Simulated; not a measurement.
# 1T-TaS2 bilayer (AA) in a perpendicular field

Wanted: the out-of-plane response of the 1T-TaS2 bilayer (AA). A positive field points along +c.

Main program and level: unnamed code; plane-wave DFT, r2SCAN-D4, built-in PAW.

**1. The starting structure**

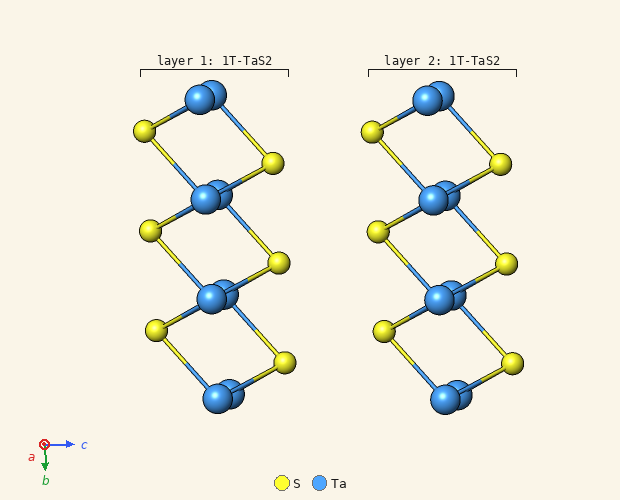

The cell as given, from the side, with the c axis across the page (sulfur yellow, tantalum blue). 1×3×1 cells are drawn. Some periodic images of atoms are drawn too.

The cell holds 6 atoms: 4 S and 2 Ta. Cell: a = 3.340 Å, b = 3.340 Å, c = 50.976 Å, α = 90.0°, β = 90.0°, γ = 120.0°. Regions: layer 1: 1T-TaS2, 3 atoms (2 S and 1 Ta); layer 2: 1T-TaS2, 3 atoms (2 S and 1 Ta). Vacuum lies along c.

Structure file:

```cif
data_structure
_symmetry_space_group_name_H-M 'P 1'
_symmetry_Int_Tables_number 1
_cell_length_a 3.3400
_cell_length_b 3.3400
_cell_length_c 50.9759
_cell_angle_alpha 90.000
_cell_angle_beta 90.000
_cell_angle_gamma 120.000
_cell_volume 492.48
loop_
_atom_site_label
_atom_site_type_symbol
_atom_site_fract_x
_atom_site_fract_y
_atom_site_fract_z
_atom_site_occupancy
S1 S 0.66667 0.33333 0.40215 1
Ta2 Ta 0.00000 0.00000 0.43636 1
S3 S 0.33333 0.66667 0.47057 1
S4 S 0.66667 0.33333 0.52943 1
Ta5 Ta 0.00000 0.00000 0.56364 1
S6 S 0.33333 0.66667 0.59785 1
```

**2. Relaxing the slab**

The starting cell is a guess, so the in-plane lattice and the atoms are relaxed first, with the slab cut off from its images along the normal.

input.yaml reads:

```yaml
crystal:
  lattice:
    - [3.34, 0.0, 0.0]
    - [-1.67, 2.8925248486, 0.0]
    - [0.0, 0.0, 50.9759204895]
  atoms:
    - { symbol: S, position: [0.6666666667, 0.3333333333, 0.4021506586] }
    - { symbol: Ta, position: [0.0, 0.0, 0.4363625004], spin: 1.0 }
    - { symbol: S, position: [0.3333333333, 0.6666666667, 0.4705743421] }
    - { symbol: S, position: [0.6666666667, 0.3333333333, 0.5294256579] }
    - { symbol: Ta, position: [0.0, 0.0, 0.5636374996], spin: 1.0 }
    - { symbol: S, position: [0.3333333333, 0.6666666667, 0.5978493414] }
  periodic: [true, true, false]
magnetization:
  spin_polarized: true
kpoints:
  mp_grid: { grid: [12, 12, 1] }
hamiltonian:
  xc: r2scan
  dispersion: d4
scf:
  occupations: { method: fermi_dirac, width: 0.05 }
  convergence: { dr2_threshold: 1.0e-09 }
relax:
  f_tol: 0.004
  max_steps: 90
  cell: {}
output:
  write_potential: true
  write_density: true
  volumetric_format: npy
```

Run with:

```
$ dft run input.yaml --threads 4 --pin off --max-ram 12288MiB --backend cpu --events-out ev --progress --plain --runs-dir out
```

Numbers of over 12 decimals in the logs are rounded to 6 here.

The program printed:

```text
Warning: relax.cell: scf.convergence.dr2_threshold = 1e-9 eV is looser than the 1.50361845934e-10 eV advised for a relaxation that steers and ends on the stress (1e-10 eV for each atom of the cell: 6, times the square of relax.cell.stress_2d_tol = 0.05 N/m over 20.0 Å (the atoms' height at the walk's start and 5 Å past either face), 2.503e-2 GPa, over a crystal's default 0.05). What an SCF threshold leaves in a stress goes as its square root, and in the free energy as the threshold itself, and one threshold admits the most on a small cell: [figures from the program's tests cut] Set scf.convergence.dr2_threshold to 1.50361845934e-10 eV or tighter. [rest of the remark cut]
Engine: dft, x86_64-unknown-linux-gnu
Pseudopotentials: kind: paw
Pseudopotential: S, paw, valence charge 6, recommended cutoff 500 eV (meta_gga), S.paw
Pseudopotential: Ta, paw, valence charge 13, recommended cutoff 500 eV (meta_gga), Ta.paw
Functional definition: r2SCAN
  parameter k0 = 0.174
  parameter k1 = 0.065
  parameter a1 = 4.9479
  exchange = r2scan_x(k0 = k0, k1 = k1, a1 = a1)
  correlation = r2scan_c
Crystal: 6 atoms, lattice volume = 492.480 Å³
Basis set: ecut = 500 eV, 12293 PW (Γ), exchange–correlation on 100×100×1500 points (64 copies of the dense FFT grid, shifted against one another)
Bands: 32, of which v1, the nominal top of the filled ones, is band 25 counted from 1 (24 counted from 0)
Symmetry: 12 space group operations
Space group: P-3m1 (ITA 164), of the structure as read, at distance tolerance 7.9e-5 Å
Magnetic group: BNS 164.85 (UNI 1315), of the structure as read, at distance tolerance 7.9e-5 Å
k-points: 19 of 144
Non-local potential: S, projectors of the file, l = 0: 2, l = 1: 2, l = 2: 2
Non-local potential: Ta, projectors of the file, l = 0: 3, l = 1: 2, l = 2: 2, l = 3: 1
PAW form: soft (Blöchl's): semilocal exchange-correlation on the pseudo side does not see the compensation charge
PAW frozen core: S, regenerated for the run's functional (the file was generated under x = pbe(κ = 0.804, μ = 0.219515), c = pbe(β = 0.066725))
PAW frozen core: Ta, regenerated for the run's functional (the file was generated under x = pbe(κ = 0.804, μ = 0.219515), c = pbe(β = 0.066725))
PAW one-centre angular grid: S, 302 points (default); XC on 160 Gauss nodes
PAW one-centre angular grid: Ta, 590 points (default); XC on 160 Gauss nodes
Initial density: superposition of atomic densities (neutral atoms: chi_scale 0, normalization atom)
Starting moments: Σ|m| = 2 μB on 2 of 6 sites
Initial wavefunctions: pseudopotential atomic-orbital guess
Functional: x = r2scan, c = r2scan; τ floored in thin density (d = 2e-4 eV/Å³)
SCF iter   1: F=—  HF=-23518.434862 eV  |F-HF|=—  |Δ(HF+E_count)|=         —  Δρ=1.37e-2 (↑1.37e-2 ↓1.07e-2)  dr2=4.21e0  dr2_τ=5.77e-2  dr2_m=8.10e-2  M=0.941 μB ∫|m|=1.235 μB  β_m=0.57  ethr=3.10e-3  ⟨swp⟩=12.1  Hψ=8455  notcnv=0
Mixer restart at iter 1: flushing history
preconditioner: auto → LDOS  [metal: Δε(μ)=0.029 eV  Ē_g=8.445 eV  σ=0.050 eV  W_gap=0.14  n_scr=30 (ndim 8)  ℏωp=9.8 eV  f_vac=0.727  D(μ)=2.32/eV (n_scr^D=14)]
spin=Collinear: LDOS preconditioning applied to the charge; magnetization (m = ρ↑ − ρ↓) channel mixes plain (no charge-response kernel on spin).
SCF iter   2: F=—  HF=-23518.073298 eV  |F-HF|=—  |Δ(HF+E_count)|=   3.62e-1  Δρ=8.68e-3 (↑8.68e-3 ↓7.09e-3)  dr2=1.64e0  dr2_τ=1.11e-2  dr2_m=2.17e-2  M=0.836 μB ∫|m|=1.150 μB  β_m=1.00  ethr=3.10e-3  ⟨swp⟩=3.8  Hψ=2591  notcnv=0  defer=45  κ⁻¹=1.0e0(r=1)
SCF iter   3: F=—  HF=-23517.986664 eV  |F-HF|=—  |Δ(HF+E_count)|=   8.66e-2  Δρ=3.33e-3 (↑3.33e-3 ↓3.05e-3)  dr2=1.20e-1  dr2_τ=1.98e-3  dr2_m=1.21e-3  M=0.618 μB ∫|m|=0.908 μB  β_m=1.00  ethr=3.10e-3  ⟨swp⟩=4.0  Hψ=2962  notcnv=0  defer=45  κ⁻¹=5.3e-2(r=2)
SCF iter   4: F=—  HF=-23518.104333 eV  |F-HF|=—  |Δ(HF+E_count)|=         —  Δρ=2.56e-3 (↑2.56e-3 ↓2.17e-3)  dr2=3.32e-2  dr2_τ=1.59e-3  dr2_m=1.02e-2  M=0.289 μB ∫|m|=0.456 μB  β_m=0.60  ethr=2.41e-4  ⟨swp⟩=3.2  Hψ=2596  notcnv=0  defer=46  κ⁻¹=5.3e-2(r=2)
SCF iter   5: F=—  HF=-23518.112705 eV  |F-HF|=—  |Δ(HF+E_count)|=   8.37e-3  Δρ=1.67e-3 (↑1.67e-3 ↓1.38e-3)  dr2=1.27e-2  dr2_τ=1.85e-4  dr2_m=4.33e-3  M=0.201 μB ∫|m|=0.328 μB  β_m=0.87  ethr=6.65e-5  ⟨swp⟩=2.6  Hψ=2129  notcnv=0  defer=46  κ⁻¹=3.3e-3(r=3)
SCF iter   6: F=—  HF=-23518.117969 eV  |F-HF|=—  |Δ(HF+E_count)|=   5.26e-3  Δρ=4.67e-4 (↑4.67e-4 ↓4.14e-4)  dr2=4.45e-4  dr2_τ=5.67e-5  dr2_m=6.85e-4  M=0.013 μB ∫|m|=0.048 μB  β_m=0.30  ethr=2.55e-5  ⟨swp⟩=2.9  Hψ=2813  notcnv=0  defer=46  κ⁻¹=3.3e-4(r=4)
SCF iter   7: F=—  HF=-23518.114378 eV  |F-HF|=—  |Δ(HF+E_count)|=   3.59e-3  Δρ=2.42e-4 (↑2.42e-4 ↓2.19e-4)  dr2=1.60e-4  dr2_τ=3.33e-6  dr2_m=1.82e-4  M=-0.010 μB ∫|m|=0.021 μB  β_m=0.94  ethr=8.91e-7  ⟨swp⟩=4.3  Hψ=3273  notcnv=0  defer=40  κ⁻¹=6.1e-5(r=5)
SCF iter   8: F=—  HF=-23518.111827 eV  |F-HF|=—  |Δ(HF+E_count)|=   2.55e-3  Δρ=4.54e-5 (↑4.10e-5 ↓4.54e-5)  dr2=8.97e-6  dr2_τ=5.14e-7  dr2_m=4.58e-6  M=-0.022 μB ∫|m|=0.023 μB  β_m=1.00  ethr=3.19e-7  ⟨swp⟩=3.4  Hψ=2948  notcnv=0  defer=40  κ⁻¹=6.7e-6(r=6)
SCF iter   9: F=—  HF=-23518.111700 eV  |F-HF|=—  |Δ(HF+E_count)|=   1.27e-4  Δρ=1.76e-5 (↑1.76e-5 ↓1.65e-5)  dr2=3.31e-6  dr2_τ=4.48e-8  dr2_m=1.44e-7  M=-0.021 μB ∫|m|=0.025 μB  β_m=1.00  ethr=1.79e-8  ⟨swp⟩=3.5  Hψ=3124  notcnv=0  defer=40  κ⁻¹=1.4e-6(r=7)
SCF iter  10: F=—  HF=-23518.111668 eV  |F-HF|=—  |Δ(HF+E_count)|=   3.21e-5  Δρ=1.78e-5 (↑1.78e-5 ↓1.58e-5)  dr2=1.23e-6  dr2_τ=9.75e-8  dr2_m=8.64e-7  M=-0.017 μB ∫|m|=0.021 μB  β_m=1.00  ethr=6.61e-9  ⟨swp⟩=2.9  Hψ=2508  notcnv=0  defer=40  κ⁻¹=2.5e-7(r=8)
SCF iter  11: F=—  HF=-23518.111671 eV  |F-HF|=—  |Δ(HF+E_count)|=   2.92e-6  Δρ=1.63e-5 (↑1.63e-5 ↓1.60e-5)  dr2=7.77e-7  dr2_τ=1.00e-7  dr2_m=9.07e-7  M=-0.014 μB ∫|m|=0.017 μB  β_m=1.00  ethr=2.46e-9  ⟨swp⟩=3.0  Hψ=2654  notcnv=0  defer=40  κ⁻¹=2.5e-8(r=8)
SCF iter  12: F=—  HF=-23518.111683 eV  |F-HF|=—  |Δ(HF+E_count)|=   1.28e-5  Δρ=8.60e-6 (↑7.32e-6 ↓8.60e-6)  dr2=1.96e-7  dr2_τ=2.13e-8  dr2_m=1.79e-7  M=-0.002 μB ∫|m|=0.002 μB  β_m=1.00  ethr=1.55e-9  ⟨swp⟩=4.9  Hψ=4013  notcnv=0  defer=40  κ⁻¹=5.3e-7(r=8)
SCF iter  13: F=—  HF=-23518.111686 eV  |F-HF|=—  |Δ(HF+E_count)|=   2.32e-6  Δρ=1.96e-6 (↑1.96e-6 ↓1.96e-6)  dr2=1.82e-8  dr2_τ=5.59e-10  dr2_m=5.59e-9  M=0.003 μB ∫|m|=0.004 μB  β_m=1.00  ethr=3.92e-10  ⟨swp⟩=4.6  Hψ=3693  notcnv=0  defer=40  κ⁻¹=3.1e-7(r=8)
[...]
relax step   8: F+E_penalty+E_count = -23519.47176056 eV  Δ(F+E_penalty+E_count) = -3.267e-5 eV  max|allowed force component| = 1.754e-3 eV/Å  Δτ_max = 0.0078 Å  P = -0.000 N/m  Ω = 502.910 Å³  energy of the carried Pulay correction = -5.395e-4 eV  fix = [c, alpha, beta]  reactions: c +0.000 N/m  (10 SCF iters, accepted)
Initial wavefunctions: pseudopotential atomic-orbital guess (no wavefunctions were taken with the density)
iter 1 solved again at ethr=9.47e-8 eV; its pass at ethr=3.10e-3 eV (dr2=4.74e-5 eV) is discarded
SCF iter   1: F=—  HF=-23519.471943 eV  |F-HF|=—  |Δ(HF+E_count)|=         —  Δρ=1.63e-5 (↑1.63e-5 ↓1.63e-5)  dr2=2.22e-7  dr2_τ=3.27e-7  dr2_m=3.76e-11  M=0.000 μB ∫|m|=0.000 μB  β_m=0.40  ethr=9.47e-8  ⟨swp⟩=6.4  Hψ=15957  notcnv=0
preconditioner: auto → LDOS  [metal: Δε(μ)=0.070 eV  Ē_g=8.646 eV  σ=0.050 eV  W_gap=0.34  n_scr=26 (ndim 8)  ℏωp=9.7 eV  f_vac=0.749  D(μ)=3.20/eV (n_scr^D=16)]
spin=Collinear: LDOS preconditioning applied to the charge; magnetization (m = ρ↑ − ρ↓) channel mixes plain (no charge-response kernel on spin).
SCF iter   2: F=—  HF=-23519.472032 eV  |F-HF|=—  |Δ(HF+E_count)|=   8.87e-5  Δρ=1.13e-5 (↑1.13e-5 ↓1.13e-5)  dr2=1.08e-7  dr2_τ=7.02e-7  dr2_m=1.66e-11  M=0.000 μB ∫|m|=0.000 μB  β_m=0.43  ethr=4.45e-10  ⟨swp⟩=4.9  Hψ=3927  notcnv=0  κ⁻¹=1.0e0(r=1)
SCF iter   3: F=—  HF=-23519.472147 eV  |F-HF|=—  |Δ(HF+E_count)|=   1.15e-4  Δρ=7.23e-6 (↑7.22e-6 ↓7.23e-6)  dr2=3.99e-8  dr2_τ=1.56e-7  dr2_m=5.02e-12  M=0.000 μB ∫|m|=0.000 μB  β_m=0.41  ethr=2.15e-10  ⟨swp⟩=4.4  Hψ=3094  notcnv=0  κ⁻¹=2.9e-1(r=2)
SCF iter   4: F=—  HF=-23519.472247 eV  |F-HF|=—  |Δ(HF+E_count)|=   1.00e-4  Δρ=2.05e-6 (↑2.05e-6 ↓2.05e-6)  dr2=8.12e-9  dr2_τ=6.54e-9  dr2_m=1.85e-13  M=0.000 μB ∫|m|=0.000 μB  β_m=1.00  ethr=7.98e-11  ⟨swp⟩=4.7  Hψ=3474  notcnv=0  κ⁻¹=2.2e-2(r=3)
SCF iter   5: F=—  HF=-23519.472266 eV  |F-HF|=—  |Δ(HF+E_count)|=   1.85e-5  Δρ=6.42e-7 (↑6.42e-7 ↓6.42e-7)  dr2=3.54e-9  dr2_τ=5.78e-10  dr2_m=1.56e-14  M=0.000 μB ∫|m|=0.000 μB  β_m=0.30  ethr=1.62e-11  ⟨swp⟩=4.7  Hψ=3560  notcnv=0  κ⁻¹=2.0e-3(r=4)
SCF iter   6: F=-23519.472270 eV  HF=-23519.472270 eV  |F-HF|=3.27e-9  |Δ(HF+E_count)|=   4.03e-6  Δρ=1.08e-7 (↑1.07e-7 ↓1.08e-7)  dr2=4.03e-10  dr2_τ=3.16e-12  dr2_m=4.31e-14  M=-0.000 μB ∫|m|=0.000 μB  ethr=2.00e-12  ⟨swp⟩=13.8  Hψ=11548  notcnv=0
the starting moments were not kept: the SCF closed with an absolute magnetisation of 2.0e-7 μB, where they sum to 2 μB in size (2 sites). That is at most 0.1 of that sum. Measured as dr2_m measures the in/out step, that magnetisation stands 2.3e-15 eV from none, at or under the dr2_threshold of 1.0e-9 eV: it is no larger than a step whose dr2_m would equal this threshold.
SCF 9 converged in 6 iterations: F = -23519.472270 eV  dr2 = 4.03e-10
relax step   9: F+E_penalty+E_count = -23519.47226978 eV  Δ(F+E_penalty+E_count) = -5.092e-4 eV  max|allowed force component| = 1.713e-3 eV/Å  Δτ_max = 0.0000 Å  P = -0.002 N/m  Ω = 502.910 Å³  fix = [c, alpha, beta]  reactions: c +0.000 N/m  stress off target by 1.65e-3 N/m on what of the cell is left free  SCF on the basis re-selected at this cell (its energy is not comparable with the rows above)  (6 SCF iters)
basis re-selected at this cell: Δ(F+E_penalty+E_count) = -5.092e-4 eV, ΔP = -0.001 N/m vs the last step (what re-selecting the basis moved, of the pressure what is left beyond the Pulay correction that the steps carried, after the strain that the cell walked since its last selection, with what the two solves' SCF thresholds leave and, on support functions, any second-order correction that the steps lacked; it is no m [...]
WARN: The output density's exchange-correlation potential varies sharply where the density is thin. Do not read a vacuum level from v_tot or v_xc, or from such a field of the output density. On a cell that repeats whose density bears no net charge and no dipole along the vacuum's axis use v_es (v_loc + v_h of the components); under efield.dipole_correction with no amplitude use v_es + v_field, which holds any externa [...]
SCF converged after 6 iterations
Stability not checked: this state was not tested for a lower state beside it, because the mixer in use, unlike msr1, does not test its closes by its own steps (another_mixer; see scf.mixing.algorithm and scf.lower_state_search)
Magnetization: -0.0000 μB (25.0000 up, 25.0000 down)
Absolute magnetization: 0.0000 μB (∫|ρ↑−ρ↓|, with the PAW one-centre terms)
Spin contamination: 0.0000 ħ² per cell (⟨S²⟩ above its minimum at these occupations)
Per-site moments (μB) at R_I (Å): [(1.0186741707062588e-8, 1.018377), (-3.370378251173311e-10, 1.017414), (-2.3001387989604517e-8, 1.017414), (-2.3001387954165515e-8, 1.017414), (-3.370378401571351e-10, 1.017414), (1.0186741687308491e-8, 1.018377)]
Free energy (F): -23519.472270 eV
Harris-Foulkes:  -23519.472270 eV  (|F-HF|=3.27e-9)
Internal energy: -23519.446324 eV  (E = F + TS)
E sigma→0 (E₀):  -23519.459297 eV
Entropy (-TS):   -0.025945 eV (-4.324 meV/atom)
Fermi energy:    -5.145612 eV
--- Per-component energies (eV) ---
  E_band       = -1199.531576
  E_kinetic    = 1161.102842
  E_local      = -209566.374356  (includes V_loc(G=0)·N_el)
  E_nonlocal   = 141.584821
  E_hartree    = 104053.936226
  E_xc         = -776.600584
  E_vxc        = -822.770114  (∫ρ·V_xc dr)
  E_paw        = -19283.618382  (= ΣΔE_a)
  E_vpaw       = -260.991059  (= ΣTr[D̂ρ^β])
  E_aug_tail   = 0.000168  (compensation charges beyond the density's cutoff)
  E_vtau       = 40.037597  (kinetic-family band-sum trace: ∫τ·v_τ [+ j·A + Jᵃ·Aᵃ] dr)
  E_ewald      = 100753.035641
  E_disp       = -0.561073  (pairwise vdW)
  E_core_change = -1.951628  (= ΣΔE_core)
  E_smearing   = -0.025945  (= −TS)
  E_closure    = 0.000000  (closes the sum)
  Σ components = -23519.472270   (vs F -23519.472270, Δ=0.00e0)
--- Forces (eV/Å), atoms counted from 1 ---
  atom   1  S     -0.00000000    -0.00000000     0.00114264
  atom   2  Ta    -0.00000000    -0.00000000    -0.00013568
  atom   3  S      0.00000000     0.00000000    -0.00171260
  atom   4  S     -0.00000000    -0.00000000     0.00171260
  atom   5  Ta     0.00000000     0.00000000     0.00013568
  atom   6  S      0.00000000     0.00000000    -0.00114264
  max |Σ_I F_I| component: 1.16e-18 eV/Å
--- 2D stress c σ (N/m, compression-positive) ---
       -0.001648       0.000000       0.000000
        0.000000      -0.001648       0.000000
        0.000000       0.000000       0.000000
  P = ½ c Tr σ = -0.0016 N/m
--- Band table (eV; the first three rows and the last of 38) ---
  k-point 0 ↑: bands = [... 21 lower, -6.2332, -6.1723, -6.1723, -5.1094, -5.1094, -5.0979, -5.0979, -4.7955, ... 3 higher]
  k-point 1 ↑: bands = [... 21 lower, -6.9451, -6.6240, -6.5581, -5.0465, -4.9969, -4.6848, -4.6737, -4.5169, ... 3 higher]
  k-point 2 ↑: bands = [... 21 lower, -7.1680, -7.1231, -7.0952, -5.3002, -5.2002, -4.0518, -4.0318, -4.0250, ... 3 higher]
  k-point 18 ↓: bands = [... 21 lower, -9.0364, -9.0364, -8.7847, -3.7807, -3.7519, -3.5889, -3.5889, -3.2891, ... 3 higher]
  the weakly bound empty levels are not read free of the cell's end (no_gap_told)
--- Relaxed structure (8 steps of the walk, 6 accepted, 1 SCFs on fresh bases) ---
  F+E_penalty+E_count = -23519.47226978 eV   max|allowed force component| = 1.713e-3 eV/Å   (the final SCF, on the basis selected at the relaxed cell)
  cell:  # Å, volume = 502.9096 Å³
    - [3.375181, 0.0, 0.0]
    - [-1.687591, 2.922993, 0.0]
    - [0.0, 0.0, 50.9759204895]
  atoms:
    - { symbol: S, position: [0.666667, 0.333333, 0.411190] }
    - { symbol: Ta, position: [0, 0, 0.440926] }
    - { symbol: S, position: [0.333333, 0.666667, 0.470587] }
    - { symbol: S, position: [0.666667, 0.333333, 0.529413] }
    - { symbol: Ta, position: [0, 0, 0.559074] }
    - { symbol: S, position: [0.333333, 0.666667, 0.588810] }
```

The job ended after 3.4 min (4 threads of Intel Xeon Platinum 8488C (Sapphire Rapids), shared host; peak memory 2.3 GiB).

Step by step:

```
step  energy less that of the first step (eV)  largest force component (eV/Å)  volume (Å³)
   1                                   0.0000                          2.8790       492.48
   2                                  -1.3018                          0.3027       489.51
   3                                  -1.3561                          0.0318       503.95
   4                                  -1.3552                          0.0681       502.95
   5                                  -1.3599                          0.0204       502.71
   6                                  -1.3599                          0.0405       503.06
   7                                  -1.3600                          0.0030       502.88
   8                                  -1.3601                          0.0018       502.91
  9*                                  -1.3606                          0.0017       502.91
```

Relaxation steps marked * repeat the geometry before them on a plane-wave basis chosen anew for their cell, so energy and pressure can jump there. Relaxation steps 4, 6 were tried and not accepted.

Forces are held to the 12 operations that the run works with; a distortion that breaks them can't arise in this run.

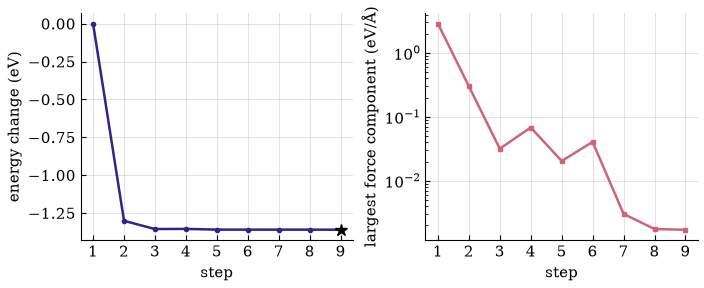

Energy and largest force along the relaxation. Stars mark steps on a basis chosen anew.

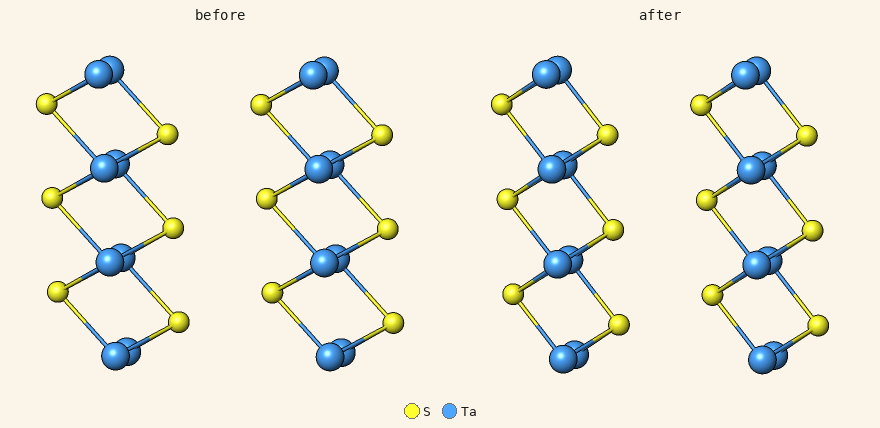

Before and after, at one scale.

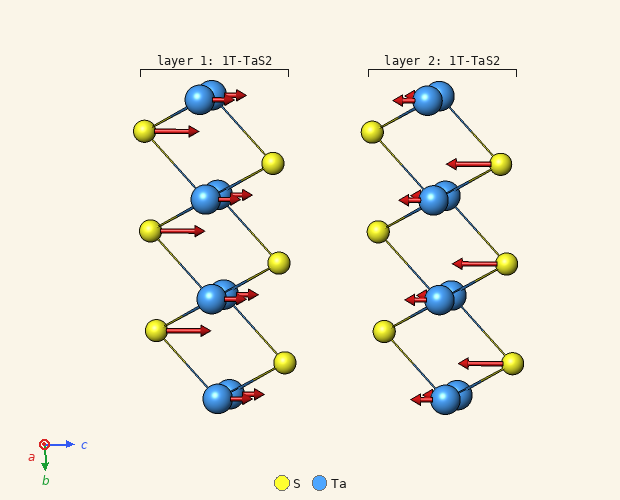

Displacements in the relaxation, exaggerated, measured against the changing cell; the longest in the cell stands for 0.46 Å. 1×3×1 cells are drawn. Some periodic images of atoms are drawn too.

```
cell as run  before  after  change
      a (Å)   3.340  3.375  +1.1 %
      b (Å)   3.340  3.375  +1.1 %
```

The atoms that moved most (Å, along periodic axes as changes of fractional coordinates times the final cell, across vacuum about the mean position):

```
atom     dx     dy      dz  length
  S6  0.000  0.000  -0.461   0.461
  S1  0.000  0.000   0.461   0.461
 Ta2  0.000  0.000   0.233   0.233
 Ta5  0.000  0.000  -0.233   0.233
```

Final coordinates:

```xyz
6
Lattice="3.3752 0.0000 0.0000 -1.6876 2.9230 0.0000 0.0000 0.0000 50.9759" Properties=species:S:1:pos:R:3
S     1.6876    0.9743   20.9608
Ta    0.0000    0.0000   22.4766
S     0.0000    1.9487   23.9886
S     1.6876    0.9743   26.9873
Ta    0.0000    0.0000   28.4993
S     0.0000    1.9487   30.0151
```

This step gave:

* energy at zero smearing: -23519.4593 eV

The lattice constant a goes from 3.340 to 3.375 Å.

[end of part 1 of 3]

[Logs are printed without paths, hosts, clocks, repeated set-up lines and the standing remarks that a program may print on its own settings, such as how far it seeks lower states.]

[Hosts, paths, dates, database ids (printed as entryN), source tags and the programs' standing remarks are cut or masked in the printed files.]

[Maps of the electrostatic potential energy from the program leave out the sawtooth potential of an applied field or a dipole correction, so their vacuum need not be flat; planar profiles and work functions include it.]
